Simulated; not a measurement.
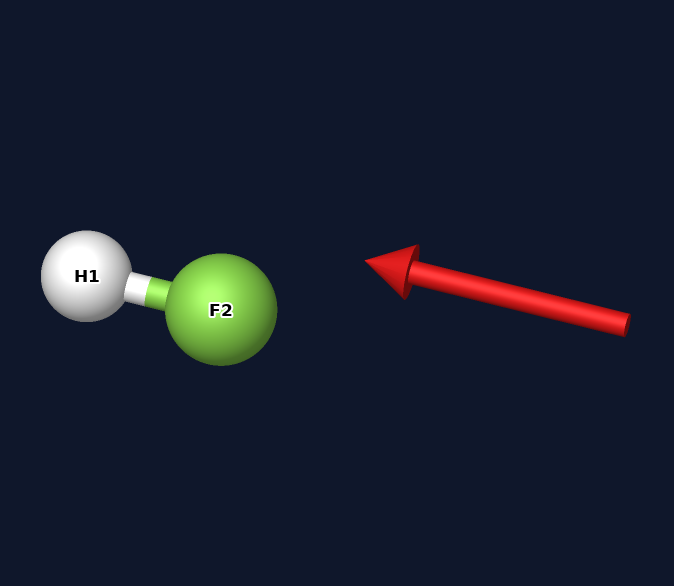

The arrow beside the molecule shows the direction of the dipole moment, from the negative to the positive end (its length means nothing). The geometry was computed by an optimisation with PBE0-D4/def2-TZVP. Properties computed with RKS PBE0-D4/def2-TZVP.

How large is the dipole moment?

Answer. 1.93 D; it points from the side of F2 to the side of H1 (the outermost atoms at the two ends).

Time and hardware: the PBE0-D4/def2-TZVP vibrational analysis behind this (2 atoms in its input) took 0.95 s on 4 threads of AMD EPYC 7R13. The host was shared, and the program was a development build.
